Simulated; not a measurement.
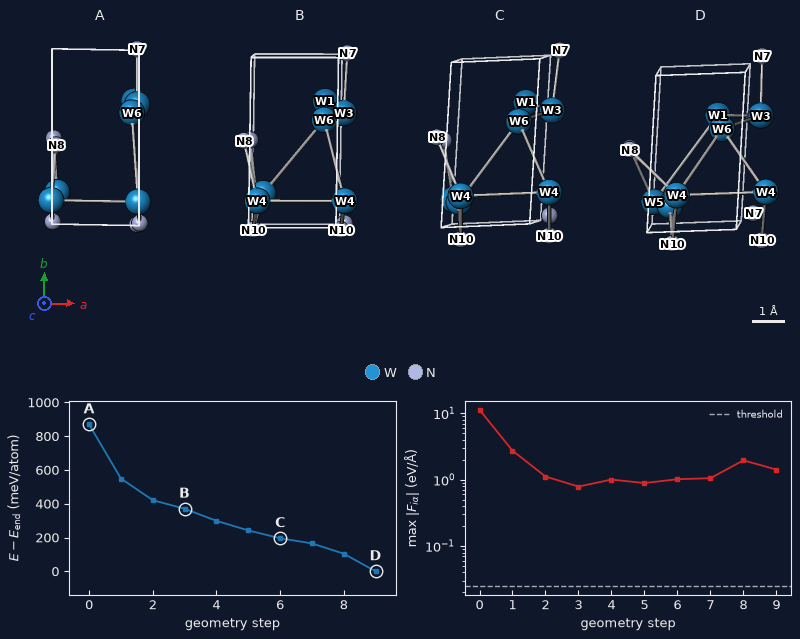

Frames of a relaxation of crystalline W3N2 (a generated structure, set up in P1) (coarse preliminary run), marked on the history of the run. The picture is a ball-and-stick view of the cell of the calculation, seen along the c axis.

All numbers below come from DFT PBE, scalar-relativistic, plane waves, PAW.

Input
```yaml
crystal:
  lattice:
    - [-0.0255758754, -0.0641485166, 2.7407499952]
    - [5.5175388117, 0.0906781555, -0.0521344092]
    - [0.1570591725, 9.9435649422, -0.2264859128]
  atoms:
    - { symbol: W, position: [-0.0591830648, 0.7099892318, 0.0167702358] }
    - { symbol: W, position: [0.0582676418, 0.1830015377, 0.5121111775] }
    - { symbol: W, position: [-0.0200759874, 0.6918993286, 0.3429922005] }
    - { symbol: W, position: [-0.0109294517, 0.1356990105, 0.8230716245] }
    - { symbol: W, position: [0.0600107629, 0.1722194043, 0.164254694] }
    - { symbol: W, position: [-0.0828630505, 0.6441004305, 0.6484358084] }
    - { symbol: "N", position: [-0.02120053, 0.0069596653, 0.3260083093] }
    - { symbol: "N", position: [1.0469479321, 0.4518695726, 0.8304306399] }
    - { symbol: "N", position: [0.0208987497, 0.4899327505, 0.1610784888] }
    - { symbol: "N", position: [0.0081269979, 0.0143290682, 0.6748468214] }
basis:
  ecutwfc: 420
kpoints:
  mp_grid: { grid: [8, 4, 2] }
hamiltonian:
  xc: pbe
scf:
  occupations: { method: gaussian, width: 0.2 }
  lower_state_search: "off"
output:
  forces: true
  stress: true
  eigenvalues: true
relax:
  adjacent_minimum: "off"
  f_tol: 0.025
  max_steps: 60
  cell: { stress_tol: 0.25 }
```

Launched with:
```bash
dft run input.yaml --threads 1 --pin off --max-ram 2560MiB --backend cpu --events-out ev --progress --plain --runs-dir out
```

Q: Describe the path.

A: The run was cut off at its time limit before the relaxation converged, so the last structure is only a point on the way. Over 9 geometry steps the energy falls by 870 meV per atom. The largest force component goes from 11 to 1.4 eV/Å. Pressure: 11.31 GPa at the start and 2.27 GPa at the end. The atom that moves furthest relative to the cell is W4 (1.02 Å roughly along [3 1 0]). Largest moves by element: W 1.02 Å, N 0.96 Å. The drawn cell changes as follows: a 2.742 → 2.816 Å (+2.7 %), b 5.519 → 4.950 Å (−10.3 %), c 9.947 → 9.402 Å (−5.5 %), α 88.1° → 91.5°, β 92.7° → 94.3°, γ 91.1° → 84.7°; the volume changes by −13.4 %. Some distances before and after: W1–W4 4.492 → 2.978 Å, W3–N9 3.660 → 2.230 Å, W4–N8 3.355 → 2.046 Å, W4–W5 4.391 → 3.097 Å. New near contacts form, among them: W3–N9 (3.66 → 2.23 Å), W4–N8 (3.36 → 2.05 Å), W6–N10 (3.28 → 2.02 Å). Among the angles between lasting bonds that change: W4–W4–N8 86.0° → 133.5°, W1–N9–W5 130.4° → 91.4°, W2–N7–W5 121.7° → 156.6°. The space group stays P1 (No. 1). From step 0 to 3: N8 moves most (0.44 Å), volume −6.4 %, energy −499 meV per atom. From step 3 to 6: N10 moves most (0.53 Å), volume −2.5 %, energy −175 meV per atom. From step 6 to 9: N9 moves most (0.56 Å), volume −5.1 %, energy −196 meV per atom.

```
step  E − E(0), meV/atom  largest force component, eV/Å  pressure, GPa  volume, Å³/atom
   0                0.00                        11.3798          11.31           15.024
   1             -320.28                         2.7500           2.97           14.600
   2             -448.64                         1.1202          -1.02           14.386
   3             -499.44                         0.7898           0.96           14.065
   4             -570.93                         1.0067          -0.86           13.894
   5             -627.66                         0.8929          -2.33           13.805
   6             -674.10                         1.0196          -3.07           13.712
   7             -704.63                         1.0561          -1.20           13.557
   8             -765.40                         1.9640           2.07           13.197
   9             -870.03                         1.4233           2.27           13.009
```

Time and hardware: the PBE cell relaxation behind this (10 atoms in its input) was stopped at its time limit after 9.6 min of wall time on one thread of Intel Xeon at 2.5 GHz (Skylake/Cascade Lake), with a peak memory of 0.55 GiB. The host was shared, and the program was a development build.
